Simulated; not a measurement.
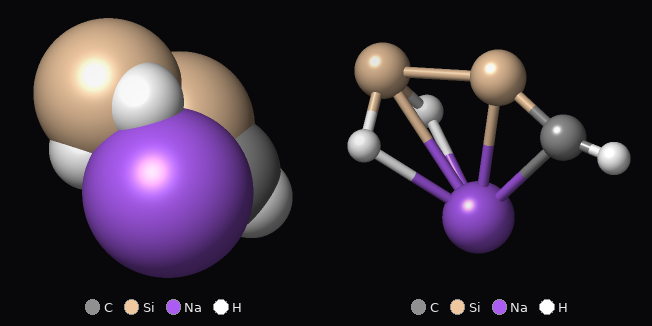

The picture comes from a calculation with the program.

Both panels show the same species.

Description:

Formula CH₃NaSi₂. This geometry has Cs symmetry.

Cost: the PBE0-D4/def2-TZVP run behind this (7 atoms in its input) took 37 s of wall time on 2 threads of Arm Neoverse V2. The host was shared, so the time is rough. The program was a development build.
